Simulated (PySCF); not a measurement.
## Electronic structure of C3H14BNSi in real space

The calculation's input:

```
{"job": {"kind": "nmr", "xc": "PBE0", "basis": "pcSseg-1"}, "charge": 0, "multiplicity": 1}
B     -0.380137     1.584543     0.220675
N     -0.531759    -0.020767    -0.049720
C     -0.732742    -0.712384     1.217773
C     -1.701295    -0.254117    -0.895468
C      0.660080    -0.539914    -0.724419
Si     2.368515    -0.141219     0.049287
H     -1.398183     1.947390     0.723991
H     -0.185367     2.094296    -0.839704
H      0.556114     1.705294     0.959558
H     -0.832748    -1.791726     1.063272
H      0.106805    -0.520428     1.878879
H     -1.633672    -0.332250     1.695009
H     -2.591720     0.120392    -0.394929
H     -1.587394     0.288675    -1.831214
H     -1.827448    -1.320847    -1.107504
H      0.553338    -1.627279    -0.839837
H      0.671666    -0.120689    -1.731924
H      2.828669     1.199389    -0.269139
H      2.396046    -0.433628     1.482470
H      3.256083    -1.114051    -0.610092
```

Command:

```sh
OMP_NUM_THREADS=1 python probes_run.py task.json out
```

Geometry: GFN2-xTB.

Theory: PBE0/pcSseg-1, SCF density, gas phase, non-relativistic (PySCF).

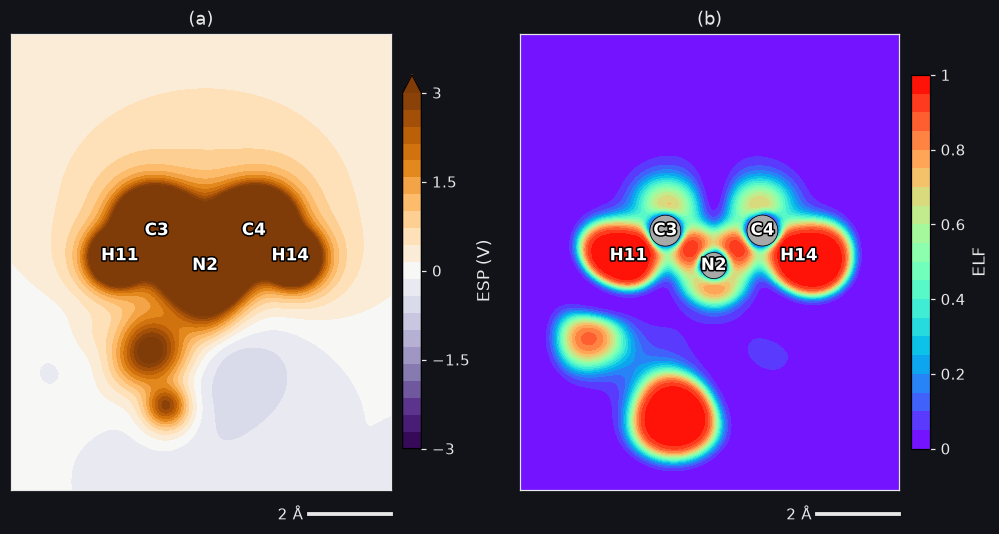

Figure 1. (a) molecular electrostatic potential; (b) electron localisation function on the plane of atoms N2, C4 and H14. Grey discs cover the atomic cores in the ELF map.

Question: What do the fields say about this system?

Answer:
- The plane passes through N, C and H nuclei.
- C–N (1.46 Å): the ELF peaks at about 0.95 between the atoms; localised, covalent bonding.
- C–H (1.09 Å): the ELF climbs to about 1 towards the hydrogen, as it does in any bond to H; a covalent bond by its length.
- In this plane, outside the dense part of the molecule, the potential is most negative (−0.7 V) near H8, which lies off the plane.

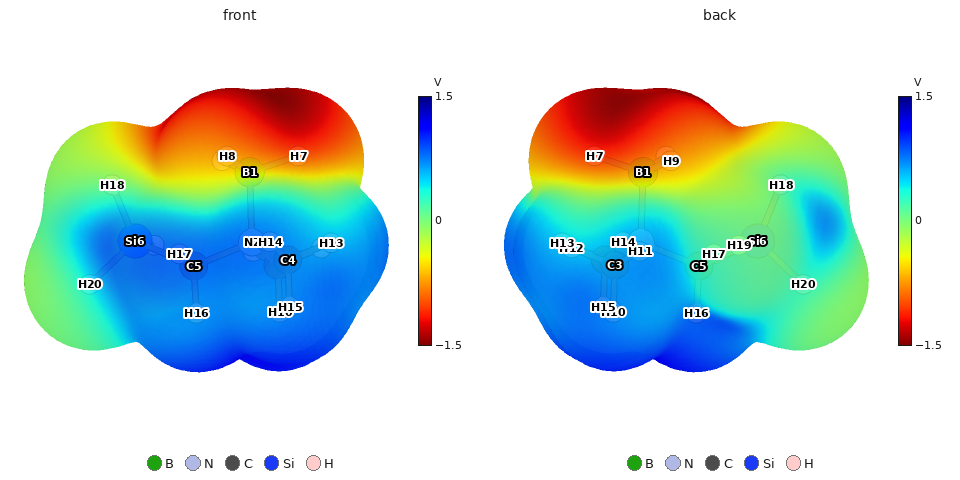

Figure 2. The electrostatic potential painted on the density surface at 0.001 e/bohr³, seen from the front and from behind; the colour scale runs from red (negative) to blue (positive).

Question: Where is the surface potential most negative and most positive?

Answer: The most negative region (about −1.5 V) lies over H7, the most positive (about +1.2 V) over H10, H15 and H16.

Question: How polar is the molecule by this calculation?

Answer: Its dipole moment is 4.67 D.

Run time: the PBE0/pcSseg-1 NMR shielding run behind this (20 atoms in its input) took 63 s of wall time on one thread of Arm Neoverse N1, with a peak memory of 0.83 GiB. The host was shared with other jobs, which can slow a run.
